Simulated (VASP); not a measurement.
# LaSbTe with LDA: from relaxation to properties

Wanted: the relaxed cell of LaSbTe and its properties. The steps: relaxing cell and atoms (LDA), second relaxation, density, ELF and potential (LDA), band structure (LDA), total and projected DOS (LDA), volume scan with LDA, fit for LDA, optical spectrum (LDA) and total energy, forces and stress (LDA), changed input. Left out of this account: 1 further run (phonons: its modes failed a check). The start is a computed cell from the Materials Project.

Method: LDA; plane waves and PAW (La, Sb, Te), in VASP 6.6.1.

## 1. The structure

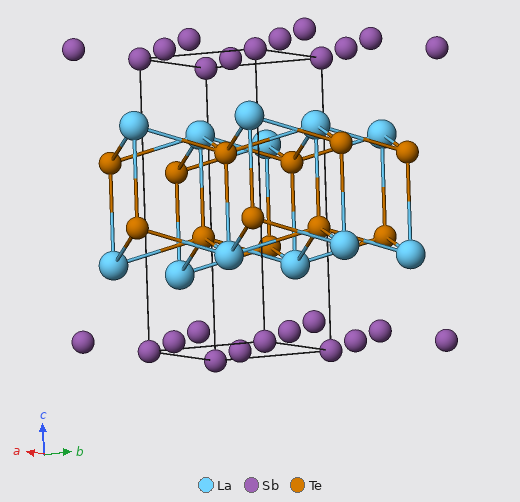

Start, viewed from a free direction; lanthanum blue, antimony purple, tellurium orange. 2×2×1 cells are drawn. Some periodic images of atoms are drawn too.

## 2. Relaxing cell and atoms (LDA)

The start need not lie at this functional's minimum. ISIF = 3 frees volume, shape and positions, and EDIFFG sets the threshold on forces and stress at which the search stops. LDA, the lowest rung, knows the local density alone.

INCAR reads:

```
SYSTEM = LaSbTe
PREC = Accurate
ENCUT = 400
EDIFF = 1E-06
NELM = 100
ISMEAR = 0
SIGMA = 0.05
LREAL = .FALSE.
ALGO = Normal
GGA = CA
NBANDS = 28
LASPH = .TRUE.
LORBIT = 11
LWAVE = .FALSE.
LCHARG = .FALSE.
KPAR = 4
IBRION = 2
NSW = 60
ISIF = 3
EDIFFG = -0.01
```

POSCAR reads:

```
LaSbTe
1.0
    4.4098685200      0.0000000000      0.0000000000
    0.0000000000      4.4098685200      0.0000000000
    0.0000000000      0.0000000000      9.7399771800
La Sb Te
2 2 2
Direct
    0.0000000000      0.5000000000      0.7223208200
    0.5000000000      0.0000000000      0.2776791800
    0.0000000000      0.0000000000      0.0000000000
    0.5000000000      0.5000000000      0.0000000000
    0.0000000000      0.5000000000      0.3725333800
    0.5000000000      0.0000000000      0.6274666200
```

KPOINTS reads:

```
Automatic mesh
0
Gamma
5 5 2
0 0 0
```

The projector-augmented-wave data sets are La, Sb and Te (LDA family, release 64).

Launch:

```bash
> mpirun -np 4 vasp_std
```

The program printed:

```text
[banner, memory and clock lines left out]
running    4 mpi-ranks, on    1 nodes
 distrk:  each k-point on    1 cores,    4 groups
 distr:  one band on    1 cores,    1 groups

 POSCAR found type information on POSCAR LaSbTe
 POSCAR found :  3 types and       6 ions
 LDA part: xc-table for (Slater(with rela. corr.)+CA(PZ))
 , standard interpolation
 POSCAR, INCAR and KPOINTS ok, starting setup
 FFT: planning ... GRIDC
 FFT: planning ... GRID_SOFT
 FFT: planning ... GRID
 WAVECAR not read
 entering main loop
       N       E                     dE             d eps       ncg     rms          rms(c)
DAV:   1     0.395511247390E+03    0.39551E+03   -0.12980E+04   672   0.143E+03
DAV:   2     0.428163283297E+02   -0.35269E+03   -0.34484E+03   952   0.306E+02
DAV:   3    -0.296084312155E+02   -0.72425E+02   -0.70652E+02  1080   0.154E+02
DAV:   4    -0.357312811679E+02   -0.61228E+01   -0.60715E+01  1268   0.490E+01
DAV:   5    -0.362232406456E+02   -0.49196E+00   -0.49093E+00  1128   0.121E+01    0.644E+00
DAV:   6    -0.360188344638E+02    0.20441E+00   -0.18861E+00  1280   0.878E+00    0.368E+00
DAV:   7    -0.359977579706E+02    0.21076E-01   -0.40337E-01  1064   0.294E+00    0.105E+00
DAV:   8    -0.359809201819E+02    0.16838E-01   -0.10564E-01  1216   0.192E+00    0.623E-01
DAV:   9    -0.359814981546E+02   -0.57797E-03   -0.11373E-02  1120   0.655E-01    0.180E-01
DAV:  10    -0.359813619081E+02    0.13625E-03   -0.24042E-03  1296   0.294E-01    0.916E-02
DAV:  11    -0.359814242168E+02   -0.62309E-04   -0.60959E-04  1104   0.121E-01    0.370E-02
DAV:  12    -0.359813760317E+02    0.48185E-04   -0.24175E-04  1152   0.875E-02    0.129E-02
DAV:  13    -0.359813764274E+02   -0.39568E-06   -0.36614E-05  1136   0.347E-02    0.125E-02
DAV:  14    -0.359813756438E+02    0.78359E-06   -0.32917E-06   864   0.130E-02
   1 F= -.35981376E+02 E0= -.35977136E+02  d E =-.359814E+02
 curvature:   0.00 expect dE= 0.000E+00 dE for cont linesearch  0.000E+00
 trial: gam= 0.00000 g(F)=  0.110E-02 g(S)=  0.484E+00 ort = 0.000E+00 (trialstep = 0.100E+01)
 search vector abs. value=  0.485E+00
 bond charge predicted
       N       E                     dE             d eps       ncg     rms          rms(c)
DAV:   1    -0.381343802819E+02   -0.21530E+01   -0.66211E+01  1036   0.670E+01    0.726E+00
DAV:   2    -0.366250335270E+02    0.15093E+01   -0.43748E+00  1128   0.208E+01    0.354E+00
DAV:   3    -0.360969892006E+02    0.52804E+00   -0.26532E+00  1072   0.133E+01    0.118E+00
DAV:   4    -0.360942381789E+02    0.27510E-02   -0.32303E-01  1280   0.477E+00    0.749E-01
DAV:   5    -0.360939913101E+02    0.24687E-03   -0.38599E-02  1168   0.114E+00    0.520E-01
DAV:   6    -0.360951354897E+02   -0.11442E-02   -0.84063E-03  1328   0.662E-01    0.220E-01
DAV:   7    -0.360953899467E+02   -0.25446E-03   -0.15241E-03  1232   0.216E-01    0.690E-02
DAV:   8    -0.360954263638E+02   -0.36417E-04   -0.32987E-04  1320   0.104E-01    0.210E-02
DAV:   9    -0.360954288510E+02   -0.24872E-05   -0.33385E-05  1272   0.370E-02    0.377E-03
DAV:  10    -0.360954292080E+02   -0.35690E-06   -0.40582E-06   896   0.113E-02
   2 F= -.36095429E+02 E0= -.36093626E+02  d E =-.114054E+00
[... from here on, the cycles between the ionic steps are left out ...]
   3 F= -.36147261E+02 E0= -.36144178E+02  d E =-.165886E+00
   4 F= -.36167975E+02 E0= -.36166004E+02  d E =-.207141E-01
   5 F= -.36169033E+02 E0= -.36167225E+02  d E =-.217722E-01
   6 F= -.36169068E+02 E0= -.36167277E+02  d E =-.218071E-01
   7 F= -.36170715E+02 E0= -.36168988E+02  d E =-.164646E-02
   8 F= -.36170731E+02 E0= -.36169009E+02  d E =-.166294E-02
   9 F= -.36172286E+02 E0= -.36170434E+02  d E =-.155482E-02
  10 F= -.36173770E+02 E0= -.36171592E+02  d E =-.303838E-02
  11 F= -.36173842E+02 E0= -.36171707E+02  d E =-.311071E-02
  12 F= -.36174550E+02 E0= -.36172298E+02  d E =-.708167E-03
  13 F= -.36174607E+02 E0= -.36172305E+02  d E =-.764922E-03
  14 F= -.36174608E+02 E0= -.36172298E+02  d E =-.766084E-03
  15 F= -.36174620E+02 E0= -.36172276E+02  d E =-.115538E-04
  16 F= -.36174653E+02 E0= -.36172326E+02  d E =-.449207E-04
  17 F= -.36174653E+02 E0= -.36172326E+02  d E =-.447394E-04
 curvature:  -0.44 expect dE=-0.140E-04 dE for cont linesearch -0.436E-07
 trial: gam= 0.27582 g(F)=  0.240E-04 g(S)=  0.825E-05 ort =-0.413E-05 (trialstep = 0.120E+01)
 search vector abs. value=  0.429E-04
 bond charge predicted
       N       E                     dE             d eps       ncg     rms          rms(c)
DAV:   1    -0.361746366291E+02    0.16728E-04   -0.63998E-03   880   0.464E-01    0.232E-02
DAV:   2    -0.361746741831E+02   -0.37554E-04   -0.45924E-04  1048   0.164E-01    0.850E-03
DAV:   3    -0.361746753867E+02   -0.12037E-05   -0.24754E-05  1072   0.398E-02    0.605E-03
DAV:   4    -0.361746750967E+02    0.29001E-06   -0.33871E-06   720   0.148E-02
  18 F= -.36174675E+02 E0= -.36172355E+02  d E =-.222402E-04
 trial-energy change:   -0.000022  1 .order   -0.000024   -0.000037   -0.000010
 step:   1.6700(harm=  1.6700)  dis= 0.00168  next Energy=   -36.174679 (dE=-0.260E-04)
 reached required accuracy - stopping structural energy minimisation
```

It took 2 min on 4 MPI ranks of AMD EPYC 7R43, shared host; peak memory 0.84 GiB.

The logs omit lines about the potential files and the build; timing stands in the text.

OUTCAR, selected parts (step 2):

```text
ion  position               nearest neighbor table
   1  0.000  0.500  0.722-   6 3.25   6 3.25   6 3.25   6 3.25   5 3.41   3 3.49   4 3.49   4 3.49
                             3 3.49
   2  0.500  0.000  0.278-   5 3.25   5 3.25   5 3.25   5 3.25   6 3.41   3 3.49   3 3.49   4 3.49
                             4 3.49
   3  0.000  0.000  0.000-   4 3.12   4 3.12   4 3.12   4 3.12   2 3.49   2 3.49   1 3.49   1 3.49

  LATTYP: Found a simple tetragonal cell.
 ALAT       =     4.4098685200
 C/A-ratio  =     2.2086774551

 Subroutine GETGRP returns: Found 16 space group operations
 (whereof  8 operations were pure point group operations)

The static configuration has the point symmetry D_2d.
 The point group associated with its full space group is D_4h.

 Found     12 irreducible k-points:

   k-points           NKPTS =     12   k-points in BZ     NKDIM =     12   number of bands    NBANDS=     28

   dimension x,y,z NGX =    30 NGY =   30 NGZ =   64
   dimension x,y,z NGXF=    60 NGYF=   60 NGZF=  128

   ENCUT  =  400.0 eV  29.40 Ry    5.42 a.u.   7.19  7.19 15.88*2*pi/ulx,y,z

   NELECT =      44.0000    total number of electrons

 k-points in reciprocal lattice and weights: Automatic mesh
   0.00000000  0.00000000  0.00000000       0.020
   0.20000000  0.00000000  0.00000000       0.080
   0.40000000  0.00000000  0.00000000       0.080
   0.20000000  0.20000000  0.00000000       0.080
   0.40000000  0.20000000  0.00000000       0.160
   0.40000000  0.40000000  0.00000000       0.080
   0.00000000  0.00000000  0.50000000       0.020
   0.20000000  0.00000000  0.50000000       0.080
   0.40000000  0.00000000  0.50000000       0.080
   0.20000000  0.20000000  0.50000000       0.080
   0.40000000  0.20000000  0.50000000       0.160
   0.40000000  0.40000000  0.50000000       0.080

 average (electrostatic) potential at core
       1 -95.7801       2 -95.7801       3 -85.1968       4 -85.1968       5 -86.5133
       6 -86.5133

 E-fermi :   7.8388

 k-point     1 :       0.0000    0.0000    0.0000
  band No.  band energies     occupation
    ...
     17       6.1119      2.00000
     18       6.1119      2.00000
     19       6.9110      2.00000
     20       7.3185      2.00000
     21       7.3185      2.00000
     22       8.1216      0.00000
     23       8.2094      0.00000
     24       9.6103      0.00000
     25       9.8110      0.00000
     26       9.9444      0.00000
    ...

 k-point     2 :       0.2000    0.0000    0.0000
  band No.  band energies     occupation
    ...
     17       5.8853      2.00000
     18       5.9649      2.00000
     19       5.9968      2.00000
     20       6.6457      2.00000
     21       7.3384      2.00000
     22       8.0951      0.00000
     23       8.9860      0.00000
     24       9.4628      0.00000
     25       9.4840      0.00000
     26       9.7412      0.00000
    ...

 k-point     3 :       0.4000    0.0000    0.0000
  band No.  band energies     occupation
    ...
     18       6.0336      2.00000
     19       6.3516      2.00000
     20       7.0447      2.00000
     21       7.1460      2.00000
     22       7.3954      2.00000
     23       7.9112      0.04047
     24       8.5332      0.00000
     25       9.8367      0.00000
     26       9.8738      0.00000
     27      10.1194      0.00000
    ...

  Total        0.0070935      0.0070935      0.0023755      0.0000000      0.0000000      0.0000000
  in kB        0.0645335      0.0645335      0.0216114      0.0000000      0.0000000      0.0000000
  external PRESSURE =       0.0502261 kB  Pullay stress =       0.0000000 kB

  energy-cutoff  :      400.00
  volume of cell :      176.11
      direct lattice vectors                 reciprocal lattice vectors
     4.363304974  0.000000000 -0.000000000     0.229184072 -0.000000000 -0.000000000
     0.000000000  4.363304974  0.000000000    -0.000000000  0.229184072 -0.000000000
     0.000000000  0.000000000  9.250271696     0.000000000 -0.000000000  0.108104933

 POSITION                                       TOTAL-FORCE (eV/Angst)
 -----------------------------------------------------------------------------------
      0.00000      2.18165      6.69436        -0.000000     -0.000000     -0.004308
      2.18165      0.00000      2.55591         0.000000      0.000000      0.004308
      0.00000      0.00000      0.00000         0.000000      0.000000      0.000000
      2.18165      2.18165     -0.00000         0.000000     -0.000000      0.000000
      0.00000      2.18165      3.40322         0.000000      0.000000      0.001624
      2.18165      0.00000      5.84705        -0.000000     -0.000000     -0.001624
 -----------------------------------------------------------------------------------
    total drift:                                0.000000      0.000000     -0.000000

  FREE ENERGIE OF THE ION-ELECTRON SYSTEM (eV)
  ---------------------------------------------------
  free  energy   TOTEN  =       -36.1746750967 eV

  energy  without entropy=      -36.1700349713  energy(sigma->0) =      -36.17235503

 reached required accuracy - stopping structural energy minimisation

 total charge
# of ion       s       p       d       f       tot
--------------------------------------------------
    1        2.028   5.635   0.727   0.176   8.565
    2        2.028   5.635   0.727   0.176   8.565
    3        1.190   1.248   0.033   0.000   2.471
    4        1.190   1.248   0.033   0.000   2.471
    5        1.359   2.117   0.020   0.000   3.495
    6        1.359   2.117   0.020   0.000   3.495
--------------------------------------------------
tot          9.152  18.000   1.560   0.351  29.063

[... 3 further parts left out ...]
```

CONTCAR:

```
LaSbTe
   1.00000000000000
     4.3633049740503731    0.0000000000000000   -0.0000000000000000
     0.0000000000000000    4.3633049740503731    0.0000000000000000
     0.0000000000000000    0.0000000000000000    9.2502716957267239
  La              Sb              Te
     2     2     2
Direct
     0.0000000000000000    0.5000000000000000    0.7236935113831187
     0.5000000000000000    0.0000000000000000    0.2763064886168814
     0.0000000000000000    0.0000000000000000    0.0000000000000000
     0.5000000000000000    0.5000000000000000    0.0000000000000000
     0.0000000000000000    0.5000000000000000    0.3679052909759532
     0.5000000000000000    0.0000000000000000    0.6320947090240466
```

The k-mesh is coarse for a metal. The run keeps the 16 symmetry operations of its start, so it cannot find a distortion of lower symmetry.

The steps of the relaxation:

```
step  energy less that of the first step (eV)  largest force (eV/Å)  pressure (GPa)  volume (Å³)
   1                                   0.0000                0.1052           -3.75       189.41
   2                                  -0.1141                0.2231            2.83       169.88
   3                                  -0.1659                0.1979            0.17       176.46
   4                                  -0.1866                0.0988            0.20       175.95
   5                                  -0.1877                0.1235            0.22       175.82
   6                                  -0.1877                0.1294            0.22       175.79
   7                                  -0.1893                0.1066           -0.16       176.79
   8                                  -0.1894                0.1040           -0.19       176.90
   9                                  -0.1909                0.0705           -0.15       176.73
  10                                  -0.1924                0.0242            0.04       176.21
  11                                  -0.1925                0.0109            0.02       176.30
  12                                  -0.1932                0.0161           -0.04       176.29
  13                                  -0.1932                0.0170           -0.05       176.29
  14                                  -0.1932                0.0168           -0.06       176.29
  15                                  -0.1932                0.0096            0.06       175.92
  16                                  -0.1933                0.0132            0.02       176.10
  17                                  -0.1933                0.0157            0.02       176.11
  18                                  -0.1933                0.0043            0.01       176.11
```

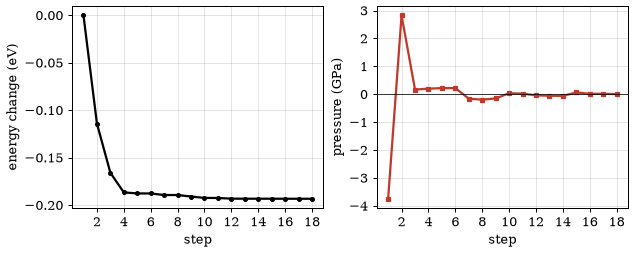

Energy and pressure along the relaxation.

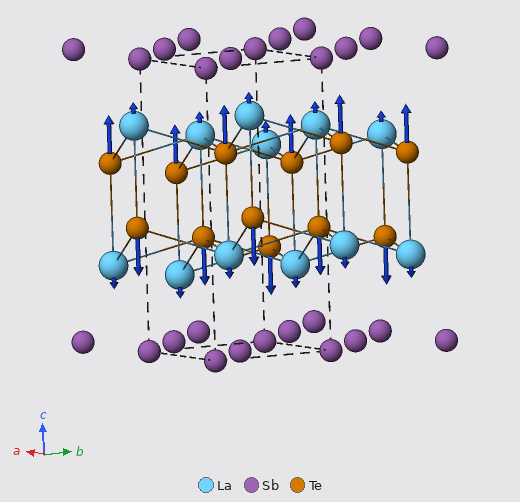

Displacements in the relaxation, exaggerated, measured against the changing cell; the longest in the cell stands for 0.04 Å. 2×2×1 cells are drawn. Some periodic images of atoms are drawn too.

```
conventional cell, symmetrised  before  after  change
                         a (Å)   4.410  4.363  -1.1 %
                         b (Å)   4.410  4.363  -1.1 %
                         c (Å)   9.740  9.250  -5.0 %
              volume (Å³/atom)   31.57  29.35  -7.0 %
```

The atoms that moved most (Å, as changes of fractional coordinates times the final cell):

```
atom     dx     dy      dz  length
 Te5  0.000  0.000  -0.043   0.043
 Te6  0.000  0.000   0.043   0.043
 La1  0.000  0.000   0.013   0.013
 La2  0.000  0.000  -0.013   0.013
```

Final coordinates:

```cif
data_structure
_symmetry_space_group_name_H-M 'P 1'
_symmetry_Int_Tables_number 1
_cell_length_a 4.3633
_cell_length_b 4.3633
_cell_length_c 9.2503
_cell_angle_alpha 90.000
_cell_angle_beta 90.000
_cell_angle_gamma 90.000
_cell_volume 176.11
loop_
_atom_site_label
_atom_site_type_symbol
_atom_site_fract_x
_atom_site_fract_y
_atom_site_fract_z
_atom_site_occupancy
La1 La 0.00000 0.50000 0.72369 1
La2 La 0.50000 0.00000 0.27631 1
Sb3 Sb 0.00000 0.00000 0.00000 1
Sb4 Sb 0.50000 0.50000 0.00000 1
Te5 Te 0.00000 0.50000 0.36791 1
Te6 Te 0.50000 0.00000 0.63209 1
```

Numbers from this step:

```yaml
electrons: 44
bands: 28
irreducible_k_points: 12
symmetry_operations: 16
free_energy_toten: -36.17 eV
energy_at_zero_smearing: -36.17 eV
fermi_energy: 7.839 eV
pressure: 0.005023 GPa
metallic: yes
scf_cycles_over_all_ionic_steps: 113
```

It ends with a largest force of 0.004 eV/Å and a pressure of 0.01 GPa.

[end of part 1 of 5]

[Lines on the potential files, build, host, timing and source positions are cut from VASP's logs without a mark.]

[Logs are printed without paths, hosts, clocks, repeated set-up lines and the standing remarks that a program may print on its own settings, such as how far it seeks lower states.]

[Hosts, paths, dates, database ids (printed as entryN), source tags and the programs' standing remarks are cut or masked in the printed files.]

[A measured line is paired with the nearest computed mode of its activity, which favours agreement.]

[In band tables of VASP the shares of atoms and orbitals are scaled to a sum of 1 inside the atoms' spheres.]
